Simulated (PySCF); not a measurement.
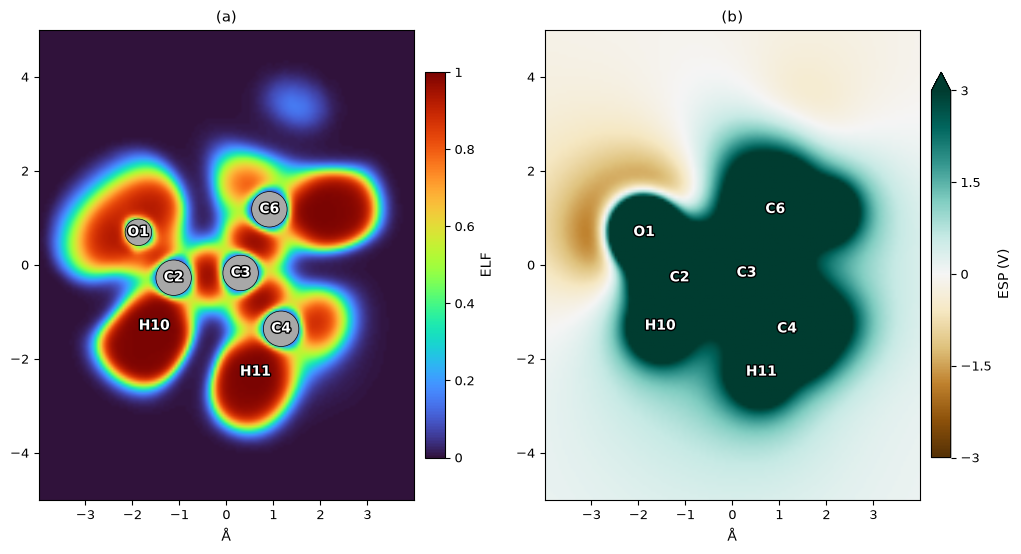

C$_{5}$H$_{6}$ClF$_{2}$O (SMILES [O]/C=C(/CCl)CC(F)F) (doublet). (a) ELF; (b) molecular electrostatic potential on the plane of atoms C2, C3 and C4. Grey discs cover the atomic cores in the ELF map.

Geometry: GFN2-xTB.

These are results of UKS B3LYP, pcH-1 on C Cl F H O, non-relativistic, mean-field spin-orbit, GIAO in PySCF, not measurements.

```xyz
15

O    -0.0305    1.6659   -1.7979
C    -0.8078    1.2900   -0.9311
C    -0.6007    0.1264   -0.1298
C    -1.5317   -0.2565    0.9367
Cl   -2.5275   -1.6490    0.3027
C     0.5948   -0.7139   -0.4013
C     1.8646   -0.0153    0.1081
F     1.7898    0.1745    1.4481
F     2.9427   -0.7991   -0.1001
H    -1.7244    1.8622   -0.7070
H    -2.2360    0.5318    1.1951
H    -1.0250   -0.6399    1.8222
H     0.7321   -0.8386   -1.4790
H     0.5185   -1.6878    0.0841
H     2.0368    0.9573   -0.3728
```

Q: Read the bonding off the picture.

A: Atoms in the plane: O, C and H.
C–O (1.22 Å): the ELF peaks at about 0.85 between the atoms (a multiple bond).
C–C (1.43 Å): the ELF peaks at about 0.95 between the atoms (a covalent bond).
C–H (1.09 Å): the ELF climbs to about 1 towards the hydrogen, as it does in any bond to H (an ordinary covalent bond to hydrogen).
C–C (1.49 Å): the ELF peaks at about 0.95 between the atoms, as expected for a shared electron pair.
The ELF also peaks beside O1, away from the bonds: non-bonding electrons, paired or unpaired.
Outside the dense part of the molecule the potential is most negative (−1.8 V) near O1.

The PySCF run behind this (15 atoms in its input) took 1.9 min (wall time) on one thread of Arm Neoverse V1, with a peak memory of 1 GiB. The host was shared with other jobs, which can slow a run.
